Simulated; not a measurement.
# Na4Ru: from a guess to a relaxed structure, part 2 of 3

Where does this trial cell of Na4Ru go when cell and atoms are let free?

DFT PBE, scalar-relativistic, plane waves, PAW. The steps go on from the part before.

### 4 Spin check on a coarse mesh

File input.yaml:

```yaml
crystal:
  lattice:
    - [5.0983602969, 0.0, 0.0]
    - [0.0, 5.0983602969, 0.0]
    - [0.0, 0.0, 5.0983602969]
  atoms:
    - { symbol: Na, position: [0.0, 0.5, 0.5] }
    - { symbol: Na, position: [0.5, 0.0, 0.5] }
    - { symbol: Na, position: [0.5, 0.5, 0.0] }
    - { symbol: Na, position: [0.5, 0.5, 0.5] }
    - { symbol: Ru, position: [0.0, 0.0, 0.0], spin: 1.0 }
basis:
  ecutwfc: 420
kpoints:
  mp_grid: { grid: [4, 4, 4] }
hamiltonian:
  xc: pbe
scf:
  occupations: { method: gaussian, width: 0.1 }
  lower_state_search: "off"
output:
  forces: true
  stress: true
  eigenvalues: true
  populations: true
magnetization:
  spin_polarized: true
```

Command:

```sh
$ dft run input.yaml --threads 1 --pin off --max-ram 2048MiB --backend cpu --events-out ev --progress --plain --runs-dir out
```

Output, shortened:

```text
[...]
SCF converged after 19 iterations
an eigenvalue changed by more than its tolerance at an iteration that met the thresholds in force, so the SCF went on 1 time: the last check found none over its tolerance
Magnetization: 1.8466 μB (26.9233 up, 25.0767 down)
Absolute magnetization: 2.3676 μB (∫|ρ↑−ρ↓|, with the PAW one-centre terms)
[...]
        0.000000       1.582919       0.000000
        0.000000       0.000000       1.582919
  P = ⅓ Tr σ = 1.5829 GPa (15.829 kbar)
--- Band table (eV; the first three rows and the last of 20) ---
[...]
--- Löwdin populations: 5 sites ---
  site symbol       q [e]    m [muB]
     0     Na      8.8214    -0.0673
     1     Na      8.8214    -0.0673
     2     Na      8.8214    -0.0673
     3     Na      8.7160    -0.0444
     4     Ru     16.5517     2.1357
  spilling = 0.005156 (of n_electrons = 52.000000)
```

It took 19 s on 1 thread of Arm Neoverse N1, shared host; peak memory 0.41 GiB.

Site by site:

```
atom  moment in the atom's sphere (μB)  Löwdin electrons
 Na1                             -0.01              8.82
 Na2                             -0.01              8.82
 Na3                             -0.01              8.82
 Na4                             -0.02              8.72
 Ru5                              2.01             16.55
```

The Löwdin counts miss 0.27 of the 52 electrons, which the atomic orbitals do not span, so they are no charges.

The same cell is solved with trial moments on Ru. The largest site moment that stays is 2.01 μB and the cell's total 1.85 μB. The workflow keeps spin only above 0.25 μB on a site, so spin is kept from here on.

### 5 Final relaxation

The end of the coarse run is made exact in the group found at a tolerance of 0.06 Å and reduced to its primitive cell.

File input.yaml:

```yaml
crystal:
  lattice:
    - [5.0983602969, 0.0, 0.0]
    - [0.0, 5.0983602969, 0.0]
    - [0.0, 0.0, 5.0983602969]
  atoms:
    - { symbol: Na, position: [0.0, 0.5, 0.5] }
    - { symbol: Na, position: [0.5, 0.0, 0.5] }
    - { symbol: Na, position: [0.5, 0.5, 0.0] }
    - { symbol: Na, position: [0.5, 0.5, 0.5] }
    - { symbol: Ru, position: [0.0, 0.0, 0.0], spin: 2.21 }
basis:
  ecutwfc: 420
kpoints:
  mp_grid: { grid: [8, 8, 8] }
hamiltonian:
  xc: pbe
scf:
  occupations: { method: gaussian, width: 0.1 }
output:
  forces: true
  stress: true
  eigenvalues: true
  populations: true
  write_density: true
  write_potential: true
  elf: true
  volumetric_format: npy
magnetization:
  spin_polarized: true
relax:
  adjacent_minimum: "off"
  f_tol: 0.01
  max_steps: 80
  cell: { stress_tol: 0.05 }
```

Command:

```sh
$ dft run input.yaml --threads 1 --pin off --max-ram 2048MiB --backend cpu --events-out ev --progress --plain --runs-dir out
```

Output:

```text
Warning: RAYON_NUM_THREADS=1 ignored (pool sized by the plan → 1); use --threads N
[... 9 set-up lines as earlier in the session ...]
Crystal: 5 atoms, lattice volume = 132.523 Å³
Basis set: ecut = 420 eV, 2553 PW (Γ), exchange–correlation on 72×72×72 points (8 copies of the dense FFT grid, shifted against one another)
Bands: 33, of which v1, the nominal top of the filled ones, is band 26 counted from 1 (25 counted from 0)
[... 1 set-up line as earlier in the session ...]
Space group: Pm-3m (ITA 221), of the structure as read, at distance tolerance 5.1e-5 Å
Magnetic group: BNS 221.92 (UNI 1594), of the structure as read, at distance tolerance 5.1e-5 Å
k-points: 35 of 512
[... 5 set-up lines as earlier in the session ...]
Initial density: superposition of atomic densities (chi_scale 0.1, normalization cell, long waves kept (reshape's long-wave potential 0.01 eV rms))
Starting moments: Σ|m| = 2.21 μB on 1 of 5 sites
[... 2 set-up lines as earlier in the session ...]
SCF iter   1: F=—  HF=-11820.550954 eV  |F-HF|=—  |Δ(HF+E_count)|=         —  Δρ=5.55e-2 (↑5.17e-2 ↓5.55e-2)  dr2=3.42e1  dr2_m=2.60e-2  M=2.567 μB ∫|m|=2.758 μB  β_m=0.30  ethr=3.10e-3  ⟨swp⟩=6.2  Hψ=8737  notcnv=0
Mixer restart at iter 1: flushing history
preconditioner: auto → Kerker (q_TF=auto, 2.334 Å⁻¹)  [metal: Δε(μ)=0.011 eV  Ē_g=3.441 eV  σ=0.100 eV  W_gap=0.06  n_scr=26 (ndim 8)  ℏωp=11.2 eV  f_vac=0.000  D(μ)=7.85/eV (n_scr^D=80)]
spin=Collinear: Kerker preconditioning applied to the charge; magnetization (m = ρ↑ − ρ↓) channel mixes plain (no charge-response kernel on spin).
SCF iter   2: F=—  HF=-11819.474225 eV  |F-HF|=—  |Δ(HF+E_count)|=    1.08e0  Δρ=3.11e-2 (↑2.04e-2 ↓3.11e-2)  dr2=9.95e0  dr2_m=4.56e-2  M=2.503 μB ∫|m|=2.814 μB  β_m=0.44  ethr=3.10e-3  ⟨swp⟩=3.0  Hψ=5425  notcnv=0  defer=87
SCF iter   3: F=—  HF=-11817.968075 eV  |F-HF|=—  |Δ(HF+E_count)|=    1.51e0  Δρ=1.17e-2 (↑1.17e-2 ↓7.98e-3)  dr2=5.92e-1  dr2_m=1.94e-2  M=2.336 μB ∫|m|=2.832 μB  β_m=0.72  ethr=3.10e-3  ⟨swp⟩=3.1  Hψ=4891  notcnv=0  defer=89
SCF iter   4: F=—  HF=-11818.186400 eV  |F-HF|=—  |Δ(HF+E_count)|=   2.18e-1  Δρ=3.69e-3 (↑2.54e-3 ↓3.69e-3)  dr2=3.30e-2  dr2_m=5.37e-3  M=2.116 μB ∫|m|=2.721 μB  β_m=0.86  ethr=1.14e-3  ⟨swp⟩=2.1  Hψ=5102  notcnv=0  defer=90
SCF iter   5: F=—  HF=-11818.251656 eV  |F-HF|=—  |Δ(HF+E_count)|=         —  Δρ=7.40e-3 (↑1.38e-3 ↓7.40e-3)  dr2=1.08e-1  dr2_m=2.09e-2  M=1.897 μB ∫|m|=2.513 μB  β_m=0.86  ethr=6.34e-5  ⟨swp⟩=2.0  Hψ=2665  notcnv=0  defer=90
Mixer restart at iter 5: flushing history
SCF iter   6: F=—  HF=-11818.266596 eV  |F-HF|=—  |Δ(HF+E_count)|=   1.49e-2  Δρ=2.85e-3 (↑2.85e-3 ↓2.81e-3)  dr2=1.14e-2  dr2_m=5.06e-3  M=1.857 μB ∫|m|=2.476 μB  β_m=0.89  ethr=6.34e-5  ⟨swp⟩=2.0  Hψ=4526  notcnv=0  defer=90
SCF iter   7: F=—  HF=-11818.266055 eV  |F-HF|=—  |Δ(HF+E_count)|=   5.41e-4  Δρ=2.76e-3 (↑3.24e-4 ↓2.76e-3)  dr2=6.70e-3  dr2_m=2.52e-3  M=1.846 μB ∫|m|=2.449 μB  β_m=0.95  ethr=2.19e-5  ⟨swp⟩=2.0  Hψ=4705  notcnv=0  defer=89
SCF iter   8: F=—  HF=-11818.271449 eV  |F-HF|=—  |Δ(HF+E_count)|=   5.39e-3  Δρ=2.28e-3 (↑2.75e-4 ↓2.28e-3)  dr2=3.14e-3  dr2_m=1.71e-3  M=1.870 μB ∫|m|=2.439 μB  β_m=0.97  ethr=1.29e-5  ⟨swp⟩=2.2  Hψ=4095  notcnv=0  defer=90
SCF iter   9: F=—  HF=-11818.276470 eV  |F-HF|=—  |Δ(HF+E_count)|=   5.02e-3  Δρ=1.94e-3 (↑1.96e-4 ↓1.94e-3)  dr2=1.59e-3  dr2_m=1.24e-3  M=1.897 μB ∫|m|=2.432 μB  β_m=0.13  ethr=6.03e-6  ⟨swp⟩=2.0  Hψ=4179  notcnv=0  defer=96
SCF iter  10: F=—  HF=-11818.278678 eV  |F-HF|=—  |Δ(HF+E_count)|=   2.21e-3  Δρ=1.44e-3 (↑1.78e-4 ↓1.44e-3)  dr2=9.39e-4  dr2_m=6.85e-4  M=1.905 μB ∫|m|=2.421 μB  β_m=0.61  ethr=3.06e-6  ⟨swp⟩=2.0  Hψ=3986  notcnv=0  defer=97
SCF iter  11: F=—  HF=-11818.279724 eV  |F-HF|=—  |Δ(HF+E_count)|=   1.05e-3  Δρ=1.73e-3 (↑2.35e-4 ↓1.73e-3)  dr2=9.06e-4  dr2_m=1.05e-3  M=1.961 μB ∫|m|=2.411 μB  β_m=0.81  ethr=1.81e-6  ⟨swp⟩=2.9  Hψ=4508  notcnv=0  defer=110
SCF iter  12: F=—  HF=-11818.281065 eV  |F-HF|=—  |Δ(HF+E_count)|=   1.34e-3  Δρ=1.84e-4 (↑6.42e-5 ↓1.84e-4)  dr2=9.98e-5  dr2_m=1.22e-5  M=1.943 μB ∫|m|=2.413 μB  β_m=0.90  ethr=1.74e-6  ⟨swp⟩=2.0  Hψ=4459  notcnv=0  defer=106
SCF iter  13: F=—  HF=-11818.281086 eV  |F-HF|=—  |Δ(HF+E_count)|=   2.12e-5  Δρ=1.17e-4 (↑2.96e-5 ↓1.17e-4)  dr2=2.94e-5  dr2_m=4.48e-6  M=1.944 μB ∫|m|=2.413 μB  β_m=0.95  ethr=1.92e-7  ⟨swp⟩=1.7  Hψ=2499  notcnv=0  defer=106
SCF iter  14: F=—  HF=-11818.281088 eV  |F-HF|=—  |Δ(HF+E_count)|=   2.45e-6  Δρ=2.12e-5 (↑6.87e-6 ↓2.12e-5)  dr2=9.63e-7  dr2_m=1.47e-7  M=1.943 μB ∫|m|=2.412 μB  β_m=0.85  ethr=5.65e-8  ⟨swp⟩=2.0  Hψ=3784  notcnv=0  defer=106
SCF iter  15: F=—  HF=-11818.281088 eV  |F-HF|=—  |Δ(HF+E_count)|=   1.46e-7  Δρ=3.96e-6 (↑2.39e-6 ↓3.96e-6)  dr2=9.74e-9  dr2_m=8.43e-9  M=1.943 μB ∫|m|=2.412 μB  β_m=0.84  ethr=1.85e-9  ⟨swp⟩=2.0  Hψ=3978  notcnv=0  defer=106
SCF iter  16: F=-11818.281088 eV  HF=-11818.281088 eV  |F-HF|=3.54e-8  |Δ(HF+E_count)|=   1.03e-8  Δρ=2.65e-6 (↑1.28e-6 ↓2.65e-6)  dr2=4.50e-8  dr2_m=1.26e-9  M=1.943 μB ∫|m|=2.412 μB  ethr=1.87e-11  ⟨swp⟩=10.0  Hψ=14240  notcnv=0
the search or the solves at the SCF's close seem to have found levels that the self-consistency loop had missed (the run counts 2). By its estimate they hold under 1e-12 electrons; where the run keeps them, the occupations were computed again with them
SCF 1 converged in 16 iterations: F = -11818.281088 eV  dr2 = 4.50e-8
relax step   1: F+E_penalty+E_count = -11818.28108845 eV  Δ(F+E_penalty+E_count) = +0.000e0 eV  max|allowed force component| = 1.656e-28 eV/Å  Δτ_max = 0.0000 Å  P = +1.774 GPa  Ω = 132.523 Å³  (16 SCF iters, dr2 threshold 1.00e-7 eV, accepted)
[... 18 lines left out ...]
relax step   2: F+E_penalty+E_count = -11818.32897825 eV  Δ(F+E_penalty+E_count) = -4.789e-2 eV  max|allowed force component| = 1.749e-29 eV/Å  Δτ_max = 0.0000 Å  P = +1.413 GPa  Ω = 137.381 Å³  energy of the carried Pulay correction = -3.354e-4 eV  (9 SCF iters, dr2 threshold 5.00e-7 eV, accepted)
[... 16 lines left out ...]
relax step   3: F+E_penalty+E_count = -11818.41651553 eV  Δ(F+E_penalty+E_count) = -8.754e-2 eV  max|allowed force component| = 1.126e-29 eV/Å  Δτ_max = 0.0000 Å  P = +0.009 GPa  Ω = 158.205 Å³  energy of the carried Pulay correction = -1.647e-3 eV  (10 SCF iters, dr2 threshold 5.00e-7 eV, accepted)
[... 20 lines left out ...]
relax step   4: F+E_penalty+E_count = -11818.42023478 eV  Δ(F+E_penalty+E_count) = -3.719e-3 eV  max|allowed force component| = 1.341e-29 eV/Å  Δτ_max = 0.0000 Å  P = +0.071 GPa  Ω = 158.205 Å³  stress off target by 7.11e-2 GPa  SCF on the basis re-selected at this cell (its energy is not comparable with the rows above)  (15 SCF iters)
[... 14 lines left out ...]
relax step   5: F+E_penalty+E_count = -11818.42047630 eV  Δ(F+E_penalty+E_count) = -2.415e-4 eV  max|allowed force component| = 1.567e-29 eV/Å  Δτ_max = 0.0000 Å  P = +0.013 GPa  Ω = 159.423 Å³  energy of the carried Pulay correction = -7.784e-5 eV  (8 SCF iters, dr2 threshold 1.27e-8 eV, accepted)
[... 13 lines left out ...]
relax step   6: F+E_penalty+E_count = -11818.42054923 eV  Δ(F+E_penalty+E_count) = -7.293e-5 eV  max|allowed force component| = 7.987e-30 eV/Å  Δτ_max = 0.0000 Å  P = +0.011 GPa  Ω = 159.423 Å³  stress off target by 1.14e-2 GPa  SCF on the basis re-selected at this cell (its energy is not comparable with the rows above)  (10 SCF iters)
basis re-selected at this cell: Δ(F+E_penalty+E_count) = -7.293e-5 eV, ΔP = -0.002 GPa vs the last step (what re-selecting the basis moved, of the pressure what is left beyond the Pulay correction that the steps carried, after the strain that the cell walked since its last selection, with what the two solves' SCF thresholds leave and, on support functions, any second-order correction that the steps lacked; it is no measure of the basis error at this ecutwfc). This SCF's stress stands 1.14e-2 GPa from its target on what of the cell is left free (relax.cell.stress_tol is 5.00e-2 GPa) and its largest allowed force component is 7.99e-30 eV/Å (relax.f_tol is 1.00e-2 eV/Å): within both
SCF converged after 10 iterations
Magnetization: 2.2368 μB (27.1184 up, 24.8816 down)
Absolute magnetization: 2.7160 μB (∫|ρ↑−ρ↓|, with the PAW one-centre terms)
Spin contamination: 0.1655 ħ² per cell (⟨S²⟩ above its minimum at these occupations)
Per-site moments (μB) at R_I (Å): [(-0.014327711035650519, 1.1183503226959266), (-0.0143277110356508, 1.1183503226959266), (-0.014327711035650628, 1.1183503226959266), (0.0031216605941668677, 1.1183503226959266), (2.3916728409758363, 1.5815861938409066)]
Free energy (F): -11818.420549 eV
Harris-Foulkes:  -11818.420549 eV  (|F-HF|=7.28e-12)
Internal energy: -11818.402678 eV  (E = F + TS)
E sigma→0 (E₀):  -11818.411614 eV
Entropy (-TS):   -0.017871 eV (-3.574 meV/atom)
Fermi energy:    3.283902 eV
--- Per-component energies (eV) ---
  E_band       = -1267.212901
  E_kinetic    = 994.282856
  E_local      = -8083.408677  (includes V_loc(G=0)·N_el)
  E_nonlocal   = 811.945959
  E_hartree    = 2913.141631
  E_xc         = -339.846105
  E_vxc        = -430.384701  (∫ρ·V_xc dr)
  E_paw        = -4516.644926  (= ΣΔE_a)
  E_vpaw       = -385.931126  (= ΣTr[D̂ρ^β])
  E_aug_tail   = -0.000286  (compensation charges beyond the density's cutoff)
  E_ewald      = -3597.873129
  E_smearing   = -0.017871  (= −TS)
  E_closure    = 0.000000  (closes the sum)
  Σ components = -11818.420549   (vs F -11818.420549, Δ=0.00e0)
--- Forces (eV/Å), atoms counted from 1 ---
  atom   1  Na    -0.00000000     0.00000000    -0.00000000
  atom   2  Na    -0.00000000     0.00000000    -0.00000000
  atom   3  Na    -0.00000000     0.00000000     0.00000000
  atom   4  Na    -0.00000000    -0.00000000     0.00000000
  atom   5  Ru     0.00000000     0.00000000    -0.00000000
  max |Σ_I F_I| component: 1.67e-29 eV/Å
--- Stress (GPa, compression-positive) ---
        0.011362       0.000000       0.000000
        0.000000       0.011362       0.000000
        0.000000       0.000000       0.011362
  P = ⅓ Tr σ = 0.0114 GPa (0.114 kbar)
--- Band table (eV; the first three rows and the last of 70) ---
  k-point 0 ↑: bands = ["-69.1224", "-50.7216", "-49.7080", "-49.7076", "-49.7076", "-39.2007", "-39.2007", "-39.2007", "-22.6865", "-22.6865", "-22.6865", "-21.6975", "-21.6975", "-21.6975", "-21.5836", "-21.5836", "-21.5836", "-21.5819", "-21.5819", "-21.5819", "-0.2493", "1.4352", "1.4352", "2.1426", "2.1426", "2.1426", "4.4245", "4.6757", "4.6757", "4.6757", "6.4983", "6.4983", "9.2215"]
[... 3 lines left out ...]
--- Relaxed structure (4 steps of the walk, 4 accepted, 2 SCFs on fresh bases) ---
  F+E_penalty+E_count = -11818.42054923 eV   max|allowed force component| = 7.987e-30 eV/Å   (the final SCF, on the basis selected at the relaxed cell)
  cell:  # Å, volume = 159.4233 Å³
    - [5.42230459488934, 1.9313372184010184e-33, -7.703719777548943e-34]
    - [1.2677589024183287e-33, 5.42230459488934, -3.851859888774472e-34]
    - [-3.4666738998970245e-33, -3.851859888774472e-34, 5.42230459488934]
  atoms:
    - { symbol: Na, position: [-4.5330572926098555e-35, 0.5, 0.5] }
    - { symbol: Na, position: [0.5, 5.036730328352764e-36, 0.5] }
    - { symbol: Na, position: [0.5, 0.5, 9.821624137727952e-35] }
    - { symbol: Na, position: [0.5, 0.5, 0.5] }
    - { symbol: Ru, position: [5.087097630376859e-34, -1.208815278471812e-34, -7.806932006849499e-35] }
--- Löwdin populations: 5 sites ---
  site symbol       q [e]    m [muB]
     0     Na      8.8090    -0.0872
     1     Na      8.8090    -0.0872
     2     Na      8.8090    -0.0872
     3     Na      8.8556     0.0442
     4     Ru     16.4833     2.5195
  spilling = 0.004504 (of n_electrons = 52.000000)
```

Run time: 4.9 min. Hardware: 1 thread of Arm Neoverse N1, shared host; peak memory 0.62 GiB.

Relaxation path:

```
step  E - E(step 1) (eV/cell)  largest force component (eV/Å)  pressure (GPa)  volume (Å³)
   1                   0.0000                          0.0000            1.77       132.52
   2                  -0.0479                          0.0000            1.41       137.38
   3                  -0.1354                          0.0000            0.01       158.21
   4                  -0.1391                          0.0000            0.07       158.21
   5                  -0.1394                          0.0000            0.01       159.42
   6                  -0.1395                          0.0000            0.01       159.42
```

Step 1 is the start. Steps 4, 6 each repeat the geometry before them on a plane-wave basis chosen anew, so the energy can jump there without any move.

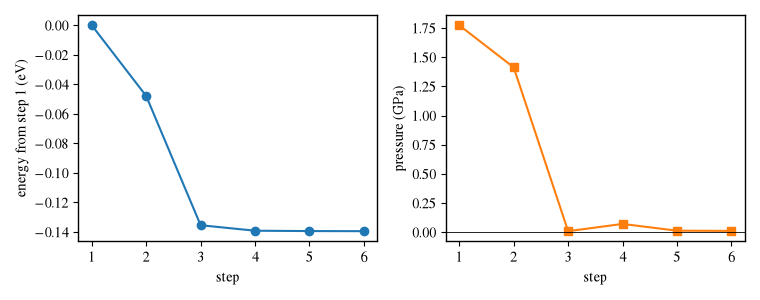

Energy and pressure along the relaxation.

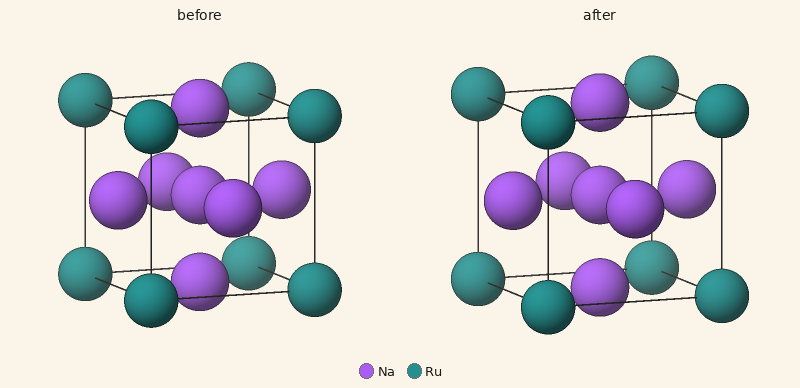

Before and after, at one scale.

|  | before | after | change |
| --- | --- | --- | --- |
| a (Å) | 5.098 | 5.422 | +6.4 % |
| b (Å) | 5.098 | 5.422 | +6.4 % |
| c (Å) | 5.098 | 5.422 | +6.4 % |
| volume (Å³/atom) | 26.50 | 31.88 | +20.3 % |
| shortest distance (Å) | 2.549 | 2.711 | +6.4 % |
| space group (0.01 Å) | Pm-3m | Pm-3m | same |

Forces and stress were held to the start's 48 operations: a distortion of lower symmetry was not tested.

Per atom:

```
atom  moment in the atom's sphere (μB)  Löwdin electrons
 Na1                             -0.01              8.81
 Na2                             -0.01              8.81
 Na3                             -0.01              8.81
 Na4                              0.00              8.86
 Ru5                              2.39             16.48
```

The Löwdin counts miss 0.23 of the 52 electrons, which the atomic orbitals do not span, so they are no charges.

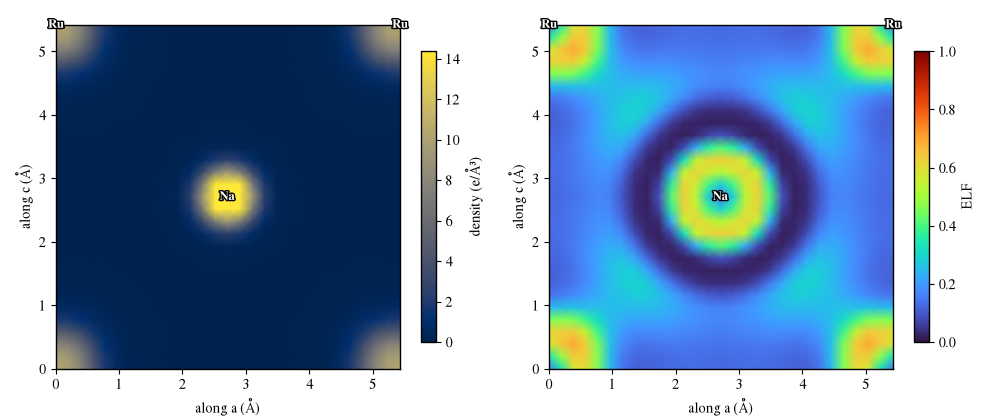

Density (left) and ELF (right) in a lattice plane of the grid's cell (edges 5.42 and 5.42 Å, at 0.000 of the third edge), which holds Na and Ru. Only atoms in the plane are labelled; the density scale stops at 14.37 e/Å³. Both are smooth fields of the valence electrons: close to the nuclei they are not physical.

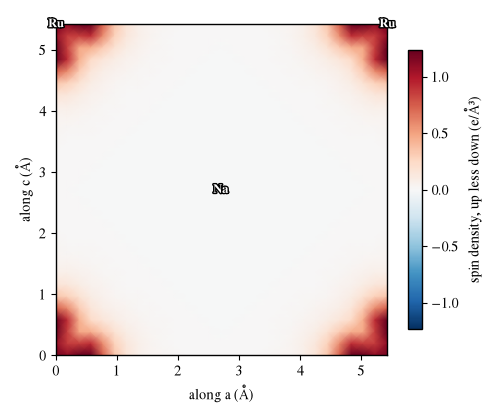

Spin density in a lattice plane of the grid's cell (edges 5.42 and 5.42 Å, at 0.000 of the third edge), which holds Na and Ru.

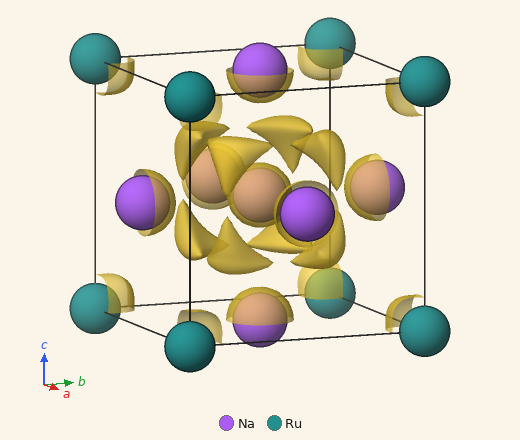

Surface of ELF = 0.49, drawn in one cell.

Outside the cores ELF peaks at 0.55 between the atoms, 1.9 Å from Na.

(Part 2 of 3 ends here.)
